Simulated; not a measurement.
## Geometry relaxation, with input and output: GeSe₂O (part 1 of 3)

- system: GeSe₂O (slab, 4 atoms in the cell)
- method: DFT PBE+D3(BJ), scalar-relativistic, plane waves, PAW, PAW set soft_1, spin-polarised

The input holds or restrains some coordinates. Forces given for the steps count only the free coordinates. Figures and captions count atoms from 1; the log counts them from 0 in places.

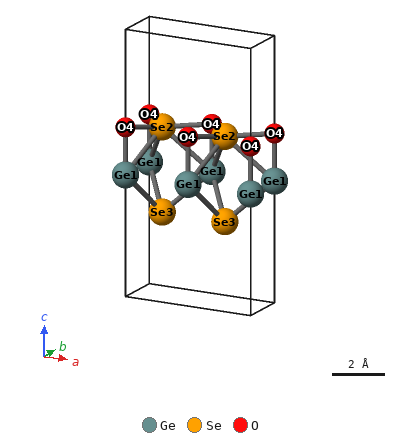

The input geometry (ball-and-stick view of the 2 × 1 repeat of the cell, with the vacuum cut short, seen slightly off an axis; atoms are numbered from 1 in the order of the input). An atom can appear more than once, as a periodic image.

The input
```yaml
crystal:
  lattice:
    - [3.4909736799, 0.0, 0.0]
    - [-1.7454868399, 3.0232718907, 0.0]
    - [0.0, 0.0, 18.8695043831]
  atoms:
    - { symbol: Ge, position: [0.0, 0.0, 0.3012666404] }
    - { symbol: Se, position: [0.3333333333, 0.6666666667, 0.3905510306] }
    - { symbol: Se, position: [0.3333333333, 0.6666666667, 0.2119822502] }
    - { symbol: O, position: [1.0, 1.0, 0.4008997081], spin: 2.0 }
basis:
  ecutwfc: 420
kpoints:
  mp_grid: { grid: [9, 9, 1] }
hamiltonian:
  xc: pbe
  pseudopotentials: { kind: paw, paw: { folder: soft_1 } }
  dispersion: d3bj
scf:
  occupations: { method: gaussian, width: 0.1 }
output:
  forces: true
  eigenvalues: true
  populations: true
magnetization:
  spin_polarized: true
relax:
  adjacent_minimum: "off"
  f_tol: 0.025
  max_steps: 30
  constraints: [{ sites: [0, 2] }, { sites: [3], fix: xy }]
efield:
  axis: 3
  dipole_correction: true
  ramp_width: 0.04
```

Run on 1 thread of Arm Neoverse V2, 24 GiB of memory available, shared host.

Command:
```bash
dft run input.yaml --threads 1 --pin off --max-ram 3072MiB --backend cpu --events-out ev --progress --plain --runs-dir out
```

The program's output
```
Engine: dft, aarch64-unknown-linux-gnu
Pseudopotentials: kind: paw
Pseudopotential: Ge, paw, valence charge 14, recommended cutoff 420 eV (normal), [file]
Pseudopotential: Se, paw, valence charge 16, recommended cutoff 420 eV (normal), [file]
Pseudopotential: O, paw, valence charge 6, recommended cutoff 420 eV (normal), [file]
Functional definition: PBE
  parameter kappa = 0.804
  parameter beta = 0.06672455060314922
  exchange = pbe_x(kappa = kappa, mu = beta*pi^2/3)
  correlation = pbe_c(beta = beta)
Crystal: 4 atoms, lattice volume = 199.152 Å³
Basis set: ecut = 420 eV, 3861 PW (Γ), exchange–correlation on 48×48×256 points (8 copies of the dense FFT grid, shifted against one another)
Bands: 33, of which v1, the nominal top of the filled ones, is band 26 counted from 1 (25 counted from 0)
Symmetry: 6 space group operations
k-points: 12 of 81 (time reversal used)
Non-local potential: Ge, projectors of the file, l = 0: 2, l = 1: 2, l = 2: 3, l = 3: 1
Non-local potential: Se, projectors of the file, l = 0: 2, l = 1: 2, l = 2: 3, l = 3: 1
Non-local potential: O, projectors of the file, l = 0: 2, l = 1: 2, l = 2: 1
PAW form: soft (Blöchl's): semilocal exchange-correlation on the pseudo side does not see the compensation charge
PAW one-centre angular grid: Ge, 590 points (default); XC on 64 Gauss nodes
PAW one-centre angular grid: Se, 590 points (default); XC on 64 Gauss nodes
PAW one-centre angular grid: O, 110 points (default); XC on 64 Gauss nodes
Initial density: superposition of atomic densities (neutral atoms: chi_scale 0, normalization atom)
Starting moments: Σ|m| = 2 μB on 1 of 4 sites
Initial wavefunctions: pseudopotential atomic-orbital guess
Functional: x = pbe(κ = 0.804, μ = 0.2195149727645171), c = pbe(β = 0.06672455060314922)
SCF iter   1: F=—  HF=-15796.360048 eV  |F-HF|=—  |Δ(HF+E_count)|=         —  Δρ=5.79e-2 (↑2.10e-2 ↓5.79e-2)  dr2=6.03e0  dr2_m=2.29e0  M=0.189 μB ∫|m|=0.525 μB  β_m=0.30  ethr=3.10e-3  p=-0.000 e·Å  D=-2.00e-6 V/Å  ΔV_dip=0.00 eV  dr2_dipole=3.53e-1  V_vac-E_F(+/−)=5.43/5.43 eV  ⟨swp⟩=8.6  Hψ=3789  notcnv=0  defer=1
efield: sawtooth ramp at fractional position 0.7864 (placed from the atoms, in the widest stretch of the axis that holds none; the zero of the levels goes with the place), width 0.0400; the density the first Hamiltonian is built on has a dipole p = -0.000 e·Å; the dipole correction subtracts the counter field D = -2.00e-6 V/Å, which shifts the + side's vacuum level by +0.00 eV against the − side's; the planar-averaged density in the ramp window peaks in size at 1.9e-6 e/Å³
preconditioner: auto → Resta (q_TF=auto, 2.181 Å⁻¹)  ε∞=2.2  [insulator: Δε(μ)=0.194 eV  Ē_g=10.823 eV  σ=0.100 eV  W_gap=0.51  n_scr=30 (ndim 8)  ℏωp=11.8 eV  f_vac=0.636  D(μ)=1.61/eV (n_scr^D=6)  ε∞_Penn≈2.2  vacuum switching on, ρ_ref=8.5e-3 e/Å³]
spin=Collinear: Resta preconditioning applied to the charge; magnetization (m = ρ↑ − ρ↓) channel mixes plain (no charge-response kernel on spin).
SCF iter   2: F=—  HF=-15796.063928 eV  |F-HF|=—  |Δ(HF+E_count)|=   2.96e-1  Δρ=3.49e-2 (↑2.26e-2 ↓3.49e-2)  dr2=6.38e0  dr2_m=1.34e0  M=0.026 μB ∫|m|=0.498 μB  β_m=0.30  ethr=3.10e-3  p=0.123 e·Å  D=1.12e-1 V/Å  ΔV_dip=-2.11 eV  dr2_dipole=1.90e0  V_vac-E_F(+/−)=4.31/6.42 eV  ⟨swp⟩=3.1  Hψ=1435  notcnv=0  defer=46  κ⁻¹=1.0e0(r=1)
SCF iter   3: F=—  HF=-15796.123557 eV  |F-HF|=—  |Δ(HF+E_count)|=   5.96e-2  Δρ=2.27e-2 (↑2.27e-2 ↓2.00e-2)  dr2=2.55e0  dr2_m=7.00e-1  M=0.112 μB ∫|m|=0.392 μB  β_m=0.30  ethr=3.10e-3  p=-0.006 e·Å  D=-5.16e-3 V/Å  ΔV_dip=0.10 eV  dr2_dipole=6.76e-1  V_vac-E_F(+/−)=5.08/4.98 eV  ⟨swp⟩=3.2  Hψ=1431  notcnv=0  defer=48  κ⁻¹=5.5e-2(r=2)
SCF iter   4: F=—  HF=-15796.089070 eV  |F-HF|=—  |Δ(HF+E_count)|=   3.45e-2  Δρ=1.66e-2 (↑1.66e-2 ↓1.61e-2)  dr2=1.24e-1  dr2_m=4.43e-1  M=0.026 μB ∫|m|=0.338 μB  β_m=0.30  ethr=3.10e-3  p=0.041 e·Å  D=3.71e-2 V/Å  ΔV_dip=-0.70 eV  dr2_dipole=6.09e-4  V_vac-E_F(+/−)=4.71/5.41 eV  ⟨swp⟩=2.2  Hψ=1050  notcnv=0  defer=48  κ⁻¹=6.8e-4(r=3)
SCF iter   5: F=—  HF=-15796.147719 eV  |F-HF|=—  |Δ(HF+E_count)|=   5.86e-2  Δρ=1.26e-2 (↑1.26e-2 ↓1.15e-2)  dr2=2.40e-2  dr2_m=2.64e-1  M=0.024 μB ∫|m|=0.271 μB  β_m=0.30  ethr=2.39e-4  p=0.040 e·Å  D=3.62e-2 V/Å  ΔV_dip=-0.68 eV  dr2_dipole=4.88e-3  V_vac-E_F(+/−)=4.63/5.31 eV  ⟨swp⟩=2.0  Hψ=1129  notcnv=0  defer=49  κ⁻¹=9.3e-5(r=4)
SCF iter   6: F=—  HF=-15796.194518 eV  |F-HF|=—  |Δ(HF+E_count)|=   4.68e-2  Δρ=9.44e-3 (↑9.27e-3 ↓9.44e-3)  dr2=1.74e-3  dr2_m=1.59e-1  M=0.023 μB ∫|m|=0.217 μB  β_m=0.30  ethr=4.61e-5  p=0.036 e·Å  D=3.23e-2 V/Å  ΔV_dip=-0.61 eV  dr2_dipole=6.51e-5  V_vac-E_F(+/−)=4.67/5.28 eV  ⟨swp⟩=1.6  Hψ=903  notcnv=0  defer=49  κ⁻¹=1.2e-5(r=5)
SCF iter   7: F=—  HF=-15796.223400 eV  |F-HF|=—  |Δ(HF+E_count)|=   2.89e-2  Δρ=7.50e-3 (↑7.50e-3 ↓7.07e-3)  dr2=5.65e-4  dr2_m=9.67e-2  M=0.020 μB ∫|m|=0.176 μB  β_m=0.30  ethr=3.35e-6  p=0.038 e·Å  D=3.42e-2 V/Å  ΔV_dip=-0.64 eV  dr2_dipole=1.88e-5  V_vac-E_F(+/−)=4.66/5.30 eV  ⟨swp⟩=2.6  Hψ=1435  notcnv=0  defer=49  κ⁻¹=7.3e-7(r=6)
SCF iter   8: F=—  HF=-15796.240496 eV  |F-HF|=—  |Δ(HF+E_count)|=   1.71e-2  Δρ=5.86e-3 (↑5.55e-3 ↓5.86e-3)  dr2=4.83e-4  dr2_m=5.94e-2  M=0.017 μB ∫|m|=0.143 μB  β_m=0.33  ethr=1.09e-6  p=0.039 e·Å  D=3.50e-2 V/Å  ΔV_dip=-0.66 eV  dr2_dipole=7.82e-5  V_vac-E_F(+/−)=4.65/5.31 eV  ⟨swp⟩=2.5  Hψ=1159  notcnv=0  defer=49
Mixer restart at iter 8: flushing history
spin-set hold released at iteration 8 (site moments contracting): the magnetisation degrees of freedom join the quasi-Newton model from the next iteration; the mixer history was flushed
SCF iter   9: F=—  HF=-15796.251671 eV  |F-HF|=—  |Δ(HF+E_count)|=   1.12e-2  Δρ=4.44e-3 (↑4.44e-3 ↓4.27e-3)  dr2=2.10e-3  dr2_m=3.45e-2  M=0.014 μB ∫|m|=0.115 μB  β_m=0.34  ethr=9.29e-7  p=0.037 e·Å  D=3.34e-2 V/Å  ΔV_dip=-0.63 eV  dr2_dipole=6.69e-4  V_vac-E_F(+/−)=4.66/5.29 eV  ⟨swp⟩=2.4  Hψ=1098  notcnv=0  defer=48  κ⁻¹=1.0e0(r=1)
density mixer auto → broyden: gapped, with many states about μ (density of states about μ 0.93 of a free-electron gas's, 30 screened modes)
SCF iter  10: F=—  HF=-15796.265596 eV  |F-HF|=—  |Δ(HF+E_count)|=   1.39e-2  Δρ=3.14e-3 (↑2.03e-3 ↓3.14e-3)  dr2=6.76e-2  dr2_m=1.13e-2  M=0.009 μB ∫|m|=0.074 μB  β_m=0.30  ethr=9.29e-7  p=0.046 e·Å  D=4.22e-2 V/Å  ΔV_dip=-0.80 eV  dr2_dipole=2.09e-2  V_vac-E_F(+/−)=4.63/5.42 eV  ⟨swp⟩=3.1  Hψ=1314  notcnv=0  defer=48  κ⁻¹=4.0e-2(r=2)
SCF iter  11: F=—  HF=-15796.267342 eV  |F-HF|=—  |Δ(HF+E_count)|=   1.75e-3  Δρ=3.72e-4 (↑3.72e-4 ↓3.17e-4)  dr2=2.83e-5  dr2_m=2.14e-4  M=0.001 μB ∫|m|=0.024 μB  β_m=0.30  ethr=9.29e-7  p=0.038 e·Å  D=3.49e-2 V/Å  ΔV_dip=-0.66 eV  dr2_dipole=4.82e-6  V_vac-E_F(+/−)=4.66/5.31 eV  ⟨swp⟩=3.0  Hψ=1387  notcnv=0  defer=48  κ⁻¹=2.5e-4(r=3)
SCF iter  12: F=—  HF=-15796.267640 eV  |F-HF|=—  |Δ(HF+E_count)|=   2.97e-4  Δρ=2.27e-4 (↑2.21e-4 ↓2.27e-4)  dr2=2.46e-6  dr2_m=9.15e-5  M=0.001 μB ∫|m|=0.016 μB  β_m=1.03  ethr=3.00e-8  p=0.038 e·Å  D=3.50e-2 V/Å  ΔV_dip=-0.66 eV  dr2_dipole=5.17e-7  V_vac-E_F(+/−)=4.66/5.32 eV  ⟨swp⟩=13.4  Hψ=4097  notcnv=0  κ⁻¹=3.7e-5(r=4)
SCF iter  13: F=—  HF=-15796.267872 eV  |F-HF|=—  |Δ(HF+E_count)|=   2.32e-4  Δρ=3.63e-5 (↑3.63e-5 ↓1.88e-5)  dr2=8.50e-6  dr2_m=8.78e-7  M=0.001 μB ∫|m|=0.003 μB  β_m=0.34  ethr=4.74e-9  p=0.038 e·Å  D=3.49e-2 V/Å  ΔV_dip=-0.66 eV  dr2_dipole=2.00e-6  V_vac-E_F(+/−)=4.66/5.31 eV  ⟨swp⟩=8.2  Hψ=3613  notcnv=0  κ⁻¹=2.4e-6(r=5)
SCF iter  14: F=—  HF=-15796.267873 eV  |F-HF|=—  |Δ(HF+E_count)|=   5.47e-7  Δρ=1.68e-5 (↑1.68e-5 ↓1.51e-5)  dr2=4.34e-7  dr2_m=4.07e-7  M=0.000 μB ∫|m|=0.002 μB  β_m=1.20  ethr=4.74e-9  p=0.038 e·Å  D=3.49e-2 V/Å  ΔV_dip=-0.66 eV  dr2_dipole=7.98e-8  V_vac-E_F(+/−)=4.66/5.32 eV  ⟨swp⟩=5.3  Hψ=2759  notcnv=0  κ⁻¹=3.8e-7(r=6)
SCF iter  15: F=—  HF=-15796.267875 eV  |F-HF|=—  |Δ(HF+E_count)|=   2.12e-6  Δρ=9.27e-6 (↑9.27e-6 ↓6.08e-6)  dr2=7.07e-7  dr2_m=3.80e-8  M=0.000 μB ∫|m|=0.000 μB  β_m=0.59  ethr=8.35e-10  p=0.038 e·Å  D=3.49e-2 V/Å  ΔV_dip=-0.66 eV  dr2_dipole=1.43e-7  V_vac-E_F(+/−)=4.66/5.32 eV  ⟨swp⟩=5.2  Hψ=2573  notcnv=0  κ⁻¹=8.3e-8(r=7)
SCF iter  16: F=-15796.267875 eV  HF=-15796.267875 eV  |F-HF|=4.16e-8  |Δ(HF+E_count)|=   4.02e-8  Δρ=3.02e-6 (↑3.02e-6 ↓2.03e-6)  dr2=3.80e-8  dr2_m=5.93e-9  M=0.000 μB ∫|m|=0.000 μB  ethr=8.35e-10  p=0.038 e·Å  D=3.49e-2 V/Å  ΔV_dip=-0.66 eV  dr2_dipole=5.28e-9  V_vac-E_F(+/−)=4.66/5.32 eV  ⟨swp⟩=3.4  Hψ=1902  notcnv=0
WARN: the starting moments were not kept: the SCF closed with an absolute magnetisation of 1.4e-4 μB, where they sum to 2 μB in size (1 site). That is at most 0.1 of that sum. Measured as dr2_m measures the in/out step, that magnetisation stands 2.9e-9 eV from none, at or under the dr2_threshold of 1.6e-5 eV: it is no larger than a step whose dr2_m would equal this threshold. The system may hold no moment; this SCF shows only that its start led to no more than that. To try another start: raise the starting moments (crystal.atoms[].spin, magnetization.per_species, magnetization.initial_magnetization, or on a non-collinear deck that types none of these the spinor_matrix: blocks that start its atoms; where the total moment is fixed, keep their sum and leave initial_magnetization as it is; typed ones take the place of any that the run laid by itself, positive ones on a crystal's lanthanoids without a Hubbard term where scf.initial_density.shell_occupations: [] is typed) or, if the notice of its spin-set hold's release reads "site moments contracting" or "site moments show no strong build", lengthen the hold (scf.mixing.spin_hold: { on: { confirm: 4 } }). Each may lead to a state that holds a moment. A second SCF, from the converged charge density, with the starting moments and any scf.initial_density.shell_occupations laid on it anew, would have followed, and was not run: the deck does not ask for one (magnetization.retry_lost_moments is false, the default). To let it run, set magnetization.retry_lost_moments: true and run the deck again, where that key's refused combinations let it; where memory then withholds it, that run's warning says so.
SCF 1 converged in 16 iterations: F = -15796.267875 eV  dr2 = 3.80e-8
  greatest PAW one-centre occupation: 1.000 electrons in one spin orbital (limit 2), on the Se atom at site 1 (counted from 0), in its partial waves of l = 2
relax step   1: F+E_penalty+E_count = -15796.26787471 eV  Δ(F+E_penalty+E_count) = +0.000e0 eV  max|allowed force component| = 2.441e0 eV/Å  Δτ_max = 0.0000 Å  (16 SCF iters, dr2 threshold 1.56e-5 eV, accepted)
Initial density: handed on by an earlier stage of this run
Starting moments: Σ|m| = 2 μB on 1 of 4 sites; this step starts from the density that it was given
Initial wavefunctions: those handed on with the density
iter 1 solved again at ethr=5.45e-4 eV; its pass at ethr=3.10e-3 eV (dr2=2.84e-1 eV) is discarded
```

The PBE+D3(BJ) relaxation behind this (4 atoms in its input) took 3.9 min of wall time on one thread of Arm Neoverse V2. The machine was shared, so the time is rough. The program was a development build.
